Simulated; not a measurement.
BH2ClOF2: molecular dynamics (part 1 of 3)

- system: BH2ClOF2
- method: RKS B3LYP-D4/6-31G*

It belongs to a series of runs on one base structure; here: dynamics from the highest image of the converged band. Figures and captions count atoms from 1; the log counts them from 0 in places.

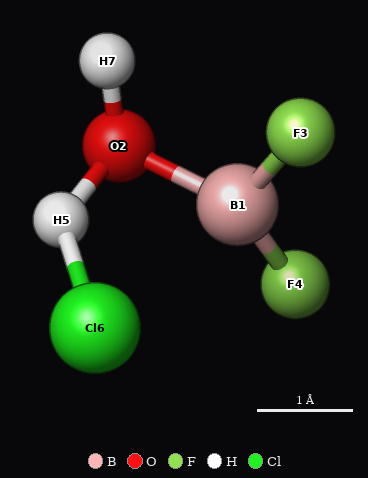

**Figure 1.** The input geometry (ball-and-stick view, seen at a tilt; atoms are numbered from 1 in the order of the input). Bond lengths as drawn: B–F 1.31 to 1.32 Å, B–O 1.50 Å, Cl–H 1.61 Å and H–O 0.98 to 1.20 Å.

**Input**
```yaml
crystal:
  periodic: [false, false, false]
  atoms:
    - { symbol: B, position_ang: [-0.411377, 0.540864, -0.075737] }
    - { symbol: O, position_ang: [0.963726, 0.003306, -0.316619] }
    - { symbol: F, position_ang: [-1.278149, 0.302332, -1.04858] }
    - { symbol: F, position_ang: [-0.464896, 1.63175, 0.656596] }
    - { symbol: H, position_ang: [0.725839, -0.816191, 0.52564] }
    - { symbol: Cl, position_ang: [-0.539427, -1.215357, 1.440193] }
    - { symbol: H, position_ang: [1.004384, -0.446602, -1.181694] }
basis:
  gaussian: { orbitals: "6-31G*" }
hamiltonian:
  xc: b3lyp
  dispersion: d4
md:
  timestep: 0.5
  n_steps: 200
  ensemble: nve
  temperature: 300.0
  initial_velocities: maxwell_boltzmann
  seed: 2371
```

Machine: 2 threads of AMD EPYC (Zen 3), 16 GiB of memory available, shared host.

Run as:
```bash
dft run input.yaml --threads 2 --pin off --max-ram 3072MiB --backend cpu --events-out ev --progress --plain --runs-dir out
```

**Log**
```
Engine: dft, x86_64-unknown-linux-gnu
Functional definition: B3LYP
  parameter a0 = 0.2
  parameter ax = 0.72
  parameter ac = 0.81
  exchange = (1 - a0 - ax)*slater_x + ax*b88_x + a0*exact_x
  correlation = (1 - ac)*vwn_rpa_c + ac*lyp_c
818 factors; integrals over basis functions are off by at most 4.4e-4 eV
mean field evaluation 1: about -20711.7075 eV, gradient 5.0e1 eV
mean field evaluation 2: about -20708.2652 eV, gradient 7.0e1 eV
mean field evaluation 4: about -20715.6945 eV, gradient 1.6e0 eV
mean field evaluation 8: about -20715.7178 eV, gradient 2.5e-2 eV
mean field -20715.71777503 eV, -761.2885866147 hartree, gradient 6.5e-5 eV, S^2 0.000000; 0 other end points of the search recorded, 0 dependent functions left out
the calculation of the forces begins
reference -20715.71795326 eV, -761.2885931642 hartree; 25, 25 occupied and 58, 58 virtual orbitals, 818 factors
md step     0: t =     0.00 fs  T =   300.0 K  F+E_penalty+E_count = -20715.91547852 eV  E_kin = 0.193890 eV  conserved = -20715.72158852 eV  (24 SCF iters)
these checks for a lower state are left out or cut short: starts, cluster_reference, orbital_swaps, neighbouring_geometries, increment
818 factors; integrals over basis functions are off by at most 4.4e-4 eV
mean field evaluation 16: about -20715.6978 eV, gradient 1.5e-3 eV
mean field -20715.71607319 eV, -761.2885240729 hartree, gradient 9.0e-5 eV, S^2 0.000000; 0 other end points of the search recorded, 0 dependent functions left out
the calculation of the forces begins
reference -20715.71625149 eV, -761.2885306253 hartree; 25, 25 occupied and 58, 58 virtual orbitals, 818 factors
md step     1: t =     0.50 fs  T =   297.4 K  F+E_penalty+E_count = -20715.91380004 eV  E_kin = 0.192216 eV  conserved = -20715.72158416 eV  (28 SCF iters, 3 dispersion substeps)
[... from here on the SCF iterations and repeated set-up lines of each step are left out, up to the last step ...]
md step     2: t =     1.00 fs  T =   289.8 K  F+E_penalty+E_count = -20715.90888202 eV  E_kin = 0.187320 eV  conserved = -20715.72156238 eV  (27 SCF iters, 3 dispersion substeps)
md step     3: t =     1.50 fs  T =   277.8 K  F+E_penalty+E_count = -20715.90109008 eV  E_kin = 0.179564 eV  conserved = -20715.72152587 eV  (27 SCF iters, 3 dispersion substeps)
md step     4: t =     2.00 fs  T =   262.3 K  F+E_penalty+E_count = -20715.89102237 eV  E_kin = 0.169544 eV  conserved = -20715.72147881 eV  (27 SCF iters, 3 dispersion substeps)
md step     5: t =     2.50 fs  T =   244.5 K  F+E_penalty+E_count = -20715.87944284 eV  E_kin = 0.158017 eV  conserved = -20715.72142572 eV  (27 SCF iters, 3 dispersion substeps)
md step     6: t =     3.00 fs  T =   225.7 K  F+E_penalty+E_count = -20715.86720899 eV  E_kin = 0.145838 eV  conserved = -20715.72137070 eV  (27 SCF iters, 3 dispersion substeps)
md step     7: t =     3.50 fs  T =   207.2 K  F+E_penalty+E_count = -20715.85520728 eV  E_kin = 0.133891 eV  conserved = -20715.72131677 eV  (27 SCF iters, 3 dispersion substeps)
md step     8: t =     4.00 fs  T =   190.4 K  F+E_penalty+E_count = -20715.84430322 eV  E_kin = 0.123037 eV  conserved = -20715.72126613 eV  (28 SCF iters, 3 dispersion substeps)
md step     9: t =     4.50 fs  T =   176.5 K  F+E_penalty+E_count = -20715.83530433 eV  E_kin = 0.114083 eV  conserved = -20715.72122117 eV  (27 SCF iters, 3 dispersion substeps)
md step    10: t =     5.00 fs  T =   166.7 K  F+E_penalty+E_count = -20715.82892675 eV  E_kin = 0.107743 eV  conserved = -20715.72118405 eV  (28 SCF iters, 3 dispersion substeps)
md step    11: t =     5.50 fs  T =   161.8 K  F+E_penalty+E_count = -20715.82576011 eV  E_kin = 0.104602 eV  conserved = -20715.72115793 eV  (27 SCF iters, 3 dispersion substeps)
md step    12: t =     6.00 fs  T =   162.6 K  F+E_penalty+E_count = -20715.82622248 eV  E_kin = 0.105078 eV  conserved = -20715.72114446 eV  (28 SCF iters, 3 dispersion substeps)
md step    13: t =     6.50 fs  T =   169.2 K  F+E_penalty+E_count = -20715.83052057 eV  E_kin = 0.109374 eV  conserved = -20715.72114667 eV  (27 SCF iters, 3 dispersion substeps)
md step    14: t =     7.00 fs  T =   181.7 K  F+E_penalty+E_count = -20715.83861804 eV  E_kin = 0.117454 eV  conserved = -20715.72116385 eV  (27 SCF iters, 3 dispersion substeps)
md step    15: t =     7.50 fs  T =   199.7 K  F+E_penalty+E_count = -20715.85024525 eV  E_kin = 0.129052 eV  conserved = -20715.72119302 eV  (27 SCF iters, 3 dispersion substeps)
md step    16: t =     8.00 fs  T =   222.4 K  F+E_penalty+E_count = -20715.86495149 eV  E_kin = 0.143724 eV  conserved = -20715.72122775 eV  (27 SCF iters, 3 dispersion substeps)
md step    17: t =     8.50 fs  T =   249.0 K  F+E_penalty+E_count = -20715.88220029 eV  E_kin = 0.160938 eV  conserved = -20715.72126186 eV  (26 SCF iters, 3 dispersion substeps)
md step    18: t =     9.00 fs  T =   278.8 K  F+E_penalty+E_count = -20715.90147431 eV  E_kin = 0.180185 eV  conserved = -20715.72128961 eV  (27 SCF iters, 3 dispersion substeps)
md step    19: t =     9.50 fs  T =   311.1 K  F+E_penalty+E_count = -20715.92236209 eV  E_kin = 0.201052 eV  conserved = -20715.72130968 eV  (27 SCF iters, 3 dispersion substeps)
md step    20: t =    10.00 fs  T =   345.4 K  F+E_penalty+E_count = -20715.94458793 eV  E_kin = 0.223263 eV  conserved = -20715.72132512 eV  (28 SCF iters, 3 dispersion substeps)
md step    21: t =    10.50 fs  T =   381.6 K  F+E_penalty+E_count = -20715.96797291 eV  E_kin = 0.246630 eV  conserved = -20715.72134332 eV  (28 SCF iters, 3 dispersion substeps)
md step    22: t =    11.00 fs  T =   419.2 K  F+E_penalty+E_count = -20715.99233119 eV  E_kin = 0.270957 eV  conserved = -20715.72137395 eV  (27 SCF iters, 3 dispersion substeps)
md step    23: t =    11.50 fs  T =   457.8 K  F+E_penalty+E_count = -20716.01733088 eV  E_kin = 0.295905 eV  conserved = -20715.72142633 eV  (27 SCF iters, 3 dispersion substeps)
md step    24: t =    12.00 fs  T =   496.5 K  F+E_penalty+E_count = -20716.04236568 eV  E_kin = 0.320861 eV  conserved = -20715.72150469 eV  (29 SCF iters, 3 dispersion substeps)
md step    25: t =    12.50 fs  T =   533.7 K  F+E_penalty+E_count = -20716.06650415 eV  E_kin = 0.344901 eV  conserved = -20715.72160292 eV  (29 SCF iters, 3 dispersion substeps)
md step    26: t =    13.00 fs  T =   567.7 K  F+E_penalty+E_count = -20716.08859260 eV  E_kin = 0.366893 eV  conserved = -20715.72169971 eV  (30 SCF iters, 3 dispersion substeps)
md step    27: t =    13.50 fs  T =   597.0 K  F+E_penalty+E_count = -20716.10757481 eV  E_kin = 0.385817 eV  conserved = -20715.72175799 eV  (30 SCF iters, 3 dispersion substeps)
md step    28: t =    14.00 fs  T =   620.9 K  F+E_penalty+E_count = -20716.12302161 eV  E_kin = 0.401285 eV  conserved = -20715.72173615 eV  (30 SCF iters, 3 dispersion substeps)
md step    29: t =    14.50 fs  T =   640.7 K  F+E_penalty+E_count = -20716.13571100 eV  E_kin = 0.414102 eV  conserved = -20715.72160886 eV  (30 SCF iters, 3 dispersion substeps)
md step    30: t =    15.00 fs  T =   660.0 K  F+E_penalty+E_count = -20716.14793374 eV  E_kin = 0.426537 eV  conserved = -20715.72139638 eV  (30 SCF iters, 3 dispersion substeps)
md step    31: t =    15.50 fs  T =   683.8 K  F+E_penalty+E_count = -20716.16312639 eV  E_kin = 0.441949 eV  conserved = -20715.72117711 eV  (29 SCF iters, 3 dispersion substeps)
md step    32: t =    16.00 fs  T =   717.3 K  F+E_penalty+E_count = -20716.18467524 eV  E_kin = 0.463612 eV  conserved = -20715.72106278 eV  (29 SCF iters, 3 dispersion substeps)
md step    33: t =    16.50 fs  T =   763.0 K  F+E_penalty+E_count = -20716.21428584 eV  E_kin = 0.493150 eV  conserved = -20715.72113578 eV  (29 SCF iters, 3 dispersion substeps)
md step    34: t =    17.00 fs  T =   819.2 K  F+E_penalty+E_count = -20716.25082168 eV  E_kin = 0.529430 eV  conserved = -20715.72139137 eV  (28 SCF iters, 3 dispersion substeps)
md step    35: t =    17.50 fs  T =   879.9 K  F+E_penalty+E_count = -20716.29042054 eV  E_kin = 0.568686 eV  conserved = -20715.72173452 eV  (28 SCF iters, 3 dispersion substeps)
md step    36: t =    18.00 fs  T =   937.5 K  F+E_penalty+E_count = -20716.32792142 eV  E_kin = 0.605886 eV  conserved = -20715.72203519 eV  (26 SCF iters, 3 dispersion substeps)
md step    37: t =    18.50 fs  T =   985.0 K  F+E_penalty+E_count = -20716.35880655 eV  E_kin = 0.636609 eV  conserved = -20715.72219725 eV  (28 SCF iters, 3 dispersion substeps)
md step    38: t =    19.00 fs  T =  1018.8 K  F+E_penalty+E_count = -20716.38066323 eV  E_kin = 0.658471 eV  conserved = -20715.72219199 eV  (28 SCF iters, 3 dispersion substeps)
md step    39: t =    19.50 fs  T =  1039.1 K  F+E_penalty+E_count = -20716.39364514 eV  E_kin = 0.671594 eV  conserved = -20715.72205098 eV  (28 SCF iters, 3 dispersion substeps)
md step    40: t =    20.00 fs  T =  1049.3 K  F+E_penalty+E_count = -20716.40002461 eV  E_kin = 0.678190 eV  conserved = -20715.72183484 eV  (28 SCF iters, 3 dispersion substeps)
md step    41: t =    20.50 fs  T =  1054.7 K  F+E_penalty+E_count = -20716.40327198 eV  E_kin = 0.681667 eV  conserved = -20715.72160531 eV  (29 SCF iters, 3 dispersion substeps)
md step    42: t =    21.00 fs  T =  1060.9 K  F+E_penalty+E_count = -20716.40708713 eV  E_kin = 0.685676 eV  conserved = -20715.72141075 eV  (28 SCF iters, 3 dispersion substeps)
md step    43: t =    21.50 fs  T =  1072.8 K  F+E_penalty+E_count = -20716.41462992 eV  E_kin = 0.693349 eV  conserved = -20715.72128072 eV  (28 SCF iters, 3 dispersion substeps)
md step    44: t =    22.00 fs  T =  1093.6 K  F+E_penalty+E_count = -20716.42802584 eV  E_kin = 0.706796 eV  conserved = -20715.72123004 eV  (28 SCF iters, 3 dispersion substeps)
md step    45: t =    22.50 fs  T =  1124.6 K  F+E_penalty+E_count = -20716.44810852 eV  E_kin = 0.726846 eV  conserved = -20715.72126282 eV  (28 SCF iters, 3 dispersion substeps)
md step    46: t =    23.00 fs  T =  1165.0 K  F+E_penalty+E_count = -20716.47433962 eV  E_kin = 0.752964 eV  conserved = -20715.72137557 eV  (28 SCF iters, 3 dispersion substeps)
md step    47: t =    23.50 fs  T =  1212.0 K  F+E_penalty+E_count = -20716.50486231 eV  E_kin = 0.783305 eV  conserved = -20715.72155717 eV  (29 SCF iters, 3 dispersion substeps)
md step    48: t =    24.00 fs  T =  1260.9 K  F+E_penalty+E_count = -20716.53668987 eV  E_kin = 0.814904 eV  conserved = -20715.72178554 eV  (28 SCF iters, 3 dispersion substeps)
md step    49: t =    24.50 fs  T =  1306.0 K  F+E_penalty+E_count = -20716.56608144 eV  E_kin = 0.844061 eV  conserved = -20715.72202047 eV  (28 SCF iters, 3 dispersion substeps)
md step    50: t =    25.00 fs  T =  1341.5 K  F+E_penalty+E_count = -20716.58918631 eV  E_kin = 0.866983 eV  conserved = -20715.72220372 eV  (28 SCF iters, 3 dispersion substeps)
md step    51: t =    25.50 fs  T =  1362.7 K  F+E_penalty+E_count = -20716.60296789 eV  E_kin = 0.880701 eV  conserved = -20715.72226657 eV  (29 SCF iters, 3 dispersion substeps)
md step    52: t =    26.00 fs  T =  1367.9 K  F+E_penalty+E_count = -20716.60625682 eV  E_kin = 0.884101 eV  conserved = -20715.72215629 eV  (28 SCF iters, 3 dispersion substeps)
md step    53: t =    26.50 fs  T =  1359.5 K  F+E_penalty+E_count = -20716.60051831 eV  E_kin = 0.878641 eV  conserved = -20715.72187770 eV  (28 SCF iters, 3 dispersion substeps)
md step    54: t =    27.00 fs  T =  1343.4 K  F+E_penalty+E_count = -20716.58975594 eV  E_kin = 0.868240 eV  conserved = -20715.72151633 eV  (28 SCF iters, 3 dispersion substeps)
md step    55: t =    27.50 fs  T =  1327.5 K  F+E_penalty+E_count = -20716.57921232 eV  E_kin = 0.857992 eV  conserved = -20715.72122022 eV  (27 SCF iters, 3 dispersion substeps)
md step    56: t =    28.00 fs  T =  1318.4 K  F+E_penalty+E_count = -20716.57319636 eV  E_kin = 0.852068 eV  conserved = -20715.72112833 eV  (28 SCF iters, 3 dispersion substeps)
md step    57: t =    28.50 fs  T =  1318.0 K  F+E_penalty+E_count = -20716.57311146 eV  E_kin = 0.851844 eV  conserved = -20715.72126753 eV  (28 SCF iters, 3 dispersion substeps)
md step    58: t =    29.00 fs  T =  1323.5 K  F+E_penalty+E_count = -20716.57694747 eV  E_kin = 0.855388 eV  conserved = -20715.72155950 eV  (28 SCF iters, 3 dispersion substeps)
md step    59: t =    29.50 fs  T =  1328.5 K  F+E_penalty+E_count = -20716.58045764 eV  E_kin = 0.858598 eV  conserved = -20715.72185942 eV  (28 SCF iters, 3 dispersion substeps)
md step    60: t =    30.00 fs  T =  1326.4 K  F+E_penalty+E_count = -20716.57927893 eV  E_kin = 0.857233 eV  conserved = -20715.72204591 eV  (29 SCF iters, 3 dispersion substeps)
md step    61: t =    30.50 fs  T =  1313.1 K  F+E_penalty+E_count = -20716.57074239 eV  E_kin = 0.848672 eV  conserved = -20715.72207048 eV  (28 SCF iters, 3 dispersion substeps)
md step    62: t =    31.00 fs  T =  1288.4 K  F+E_penalty+E_count = -20716.55463693 eV  E_kin = 0.832684 eV  conserved = -20715.72195266 eV  (28 SCF iters, 3 dispersion substeps)
md step    63: t =    31.50 fs  T =  1255.1 K  F+E_penalty+E_count = -20716.53294677 eV  E_kin = 0.811198 eV  conserved = -20715.72174898 eV  (28 SCF iters, 3 dispersion substeps)
md step    64: t =    32.00 fs  T =  1218.5 K  F+E_penalty+E_count = -20716.50900841 eV  E_kin = 0.787488 eV  conserved = -20715.72152081 eV  (28 SCF iters, 3 dispersion substeps)
md step    65: t =    32.50 fs  T =  1184.0 K  F+E_penalty+E_count = -20716.48655213 eV  E_kin = 0.765239 eV  conserved = -20715.72131293 eV  (28 SCF iters, 3 dispersion substeps)
md step    66: t =    33.00 fs  T =  1157.0 K  F+E_penalty+E_count = -20716.46892697 eV  E_kin = 0.747760 eV  conserved = -20715.72116717 eV  (28 SCF iters, 3 dispersion substeps)
md step    67: t =    33.50 fs  T =  1141.0 K  F+E_penalty+E_count = -20716.45852778 eV  E_kin = 0.737430 eV  conserved = -20715.72109743 eV  (29 SCF iters, 3 dispersion substeps)
md step    68: t =    34.00 fs  T =  1137.8 K  F+E_penalty+E_count = -20716.45650219 eV  E_kin = 0.735392 eV  conserved = -20715.72110991 eV  (29 SCF iters, 3 dispersion substeps)
md step    69: t =    34.50 fs  T =  1147.2 K  F+E_penalty+E_count = -20716.46263519 eV  E_kin = 0.741434 eV  conserved = -20715.72120142 eV  (29 SCF iters, 3 dispersion substeps)
md step    70: t =    35.00 fs  T =  1166.7 K  F+E_penalty+E_count = -20716.47540575 eV  E_kin = 0.754046 eV  conserved = -20715.72135933 eV  (28 SCF iters, 3 dispersion substeps)
md step    71: t =    35.50 fs  T =  1192.4 K  F+E_penalty+E_count = -20716.49220360 eV  E_kin = 0.770643 eV  conserved = -20715.72156100 eV  (28 SCF iters, 3 dispersion substeps)
md step    72: t =    36.00 fs  T =  1219.2 K  F+E_penalty+E_count = -20716.50972148 eV  E_kin = 0.787953 eV  conserved = -20715.72176876 eV  (29 SCF iters, 3 dispersion substeps)
md step    73: t =    36.50 fs  T =  1241.9 K  F+E_penalty+E_count = -20716.52456819 eV  E_kin = 0.802638 eV  conserved = -20715.72193052 eV  (29 SCF iters, 3 dispersion substeps)
md step    74: t =    37.00 fs  T =  1256.6 K  F+E_penalty+E_count = -20716.53410167 eV  E_kin = 0.812116 eV  conserved = -20715.72198547 eV  (29 SCF iters, 3 dispersion substeps)
md step    75: t =    37.50 fs  T =  1261.8 K  F+E_penalty+E_count = -20716.53736106 eV  E_kin = 0.815474 eV  conserved = -20715.72188691 eV  (27 SCF iters, 3 dispersion substeps)
md step    76: t =    38.00 fs  T =  1259.6 K  F+E_penalty+E_count = -20716.53574791 eV  E_kin = 0.814111 eV  conserved = -20715.72163717 eV  (29 SCF iters, 3 dispersion substeps)
md step    77: t =    38.50 fs  T =  1255.8 K  F+E_penalty+E_count = -20716.53294489 eV  E_kin = 0.811631 eV  conserved = -20715.72131435 eV  (29 SCF iters, 3 dispersion substeps)
md step    78: t =    39.00 fs  T =  1257.4 K  F+E_penalty+E_count = -20716.53371226 eV  E_kin = 0.812655 eV  conserved = -20715.72105759 eV  (29 SCF iters, 3 dispersion substeps)
md step    79: t =    39.50 fs  T =  1270.0 K  F+E_penalty+E_count = -20716.54181819 eV  E_kin = 0.820820 eV  conserved = -20715.72099848 eV  (29 SCF iters, 3 dispersion substeps)
md step    80: t =    40.00 fs  T =  1295.0 K  F+E_penalty+E_count = -20716.55812130 eV  E_kin = 0.836946 eV  conserved = -20715.72117573 eV  (29 SCF iters, 3 dispersion substeps)
md step    81: t =    40.50 fs  T =  1328.3 K  F+E_penalty+E_count = -20716.58001100 eV  E_kin = 0.858504 eV  conserved = -20715.72150680 eV  (29 SCF iters, 3 dispersion substeps)
md step    82: t =    41.00 fs  T =  1362.8 K  F+E_penalty+E_count = -20716.60260613 eV  E_kin = 0.880763 eV  conserved = -20715.72184294 eV  (29 SCF iters, 3 dispersion substeps)
md step    83: t =    41.50 fs  T =  1390.8 K  F+E_penalty+E_count = -20716.62093952 eV  E_kin = 0.898882 eV  conserved = -20715.72205709 eV  (29 SCF iters, 3 dispersion substeps)
md step    84: t =    42.00 fs  T =  1407.6 K  F+E_penalty+E_count = -20716.63185777 eV  E_kin = 0.909759 eV  conserved = -20715.72209889 eV  (29 SCF iters, 3 dispersion substeps)
md step    85: t =    42.50 fs  T =  1412.4 K  F+E_penalty+E_count = -20716.63482183 eV  E_kin = 0.912832 eV  conserved = -20715.72198980 eV  (29 SCF iters, 3 dispersion substeps)
md step    86: t =    43.00 fs  T =  1407.8 K  F+E_penalty+E_count = -20716.63161979 eV  E_kin = 0.909830 eV  conserved = -20715.72178993 eV  (29 SCF iters, 3 dispersion substeps)
md step    87: t =    43.50 fs  T =  1398.6 K  F+E_penalty+E_count = -20716.62547566 eV  E_kin = 0.903912 eV  conserved = -20715.72156341 eV  (29 SCF iters, 3 dispersion substeps)
```

The B3LYP-D4/6-31G* dynamics run behind this (7 atoms in its input) took 3.9 min on 2 threads of AMD EPYC 7R13 (Zen 3). The machine was shared, so the time is rough. The program was a development build.
